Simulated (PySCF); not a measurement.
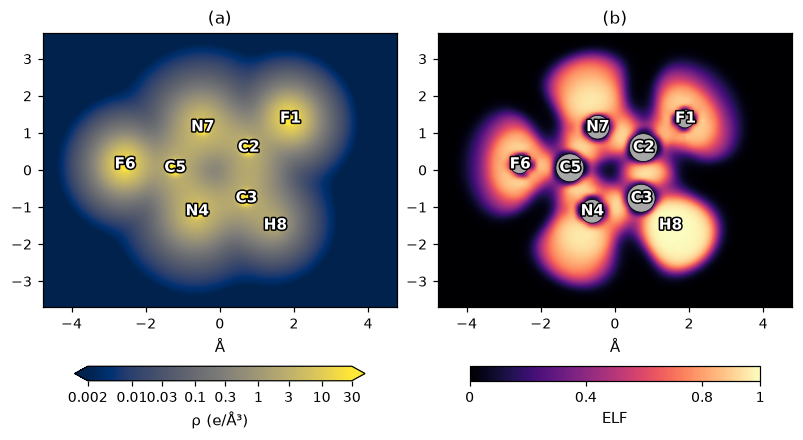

The picture shows: C$_{3}$HF$_{2}$N$_{2}$ (SMILES Fc1cnc(F)[n-]1) (charge −1). (a) electron density; (b) electron localisation function on the molecular plane. Grey discs cover the atomic cores in the ELF map.

Geometry: GFN2-xTB.

Theory: PBE0/def2-SVPD, SCF density, gas phase (PySCF).

Input

```
{"job": {"kind": "uv", "xc": "PBE0", "basis": "def2-SVPD", "nstates": 6, "ntriplets": 2}, "charge": -1, "multiplicity": 1}
F     -1.907385    -1.362301     0.059234
C     -0.774657    -0.595128     0.023664
C     -0.697642     0.769969    -0.000250
N      0.628154     1.105379    -0.034246
C      1.213946    -0.075965    -0.028354
F      2.567467    -0.184636    -0.054346
N      0.452403    -1.161413     0.005299
H     -1.473228     1.513508     0.004433
```

Command:

```sh
OMP_NUM_THREADS=1 python probes_run.py task.json out
```

### Read the bonding off the picture.

Atoms in the plane: F, C, N and H.
C–N (1.32 Å): ρ is about 2.6 e/Å³ halfway; the ELF peaks at about 0.90 between the atoms, as expected for localised, covalent bonding.
C–F (1.36 Å): the density is about 2.2 e/Å³ at the midpoint, with its minimum of 1.6 e/Å³ about 0.5 Å from C; the ELF peaks at about 0.85 between the atoms, as expected for a shared but strongly polarised pair.
C–C (1.37 Å): the density is about 2.1 e/Å³ at the midpoint; the ELF peaks at about 0.95 between the atoms; localised, covalent bonding.
C–H (1.07 Å): ρ at the midpoint is about 2 e/Å³; the ELF climbs to about 1 towards the hydrogen, as it does in any bond to H: a covalent bond by its length.
C–N (1.37 Å): ρ is about 2.3 e/Å³ halfway; the ELF peaks at about 0.90 between the atoms, as expected for localised, covalent bonding.
The ELF also peaks beside N4, F6, F1 and N7, away from the bonds: lone-pair regions.

Time and hardware: the TDDFT PBE0/def2-SVPD run behind this (8 atoms in its input) took 14 s on one thread of Arm Neoverse V1, with a peak memory of 0.71 GiB. The host was shared, so the time is rough.
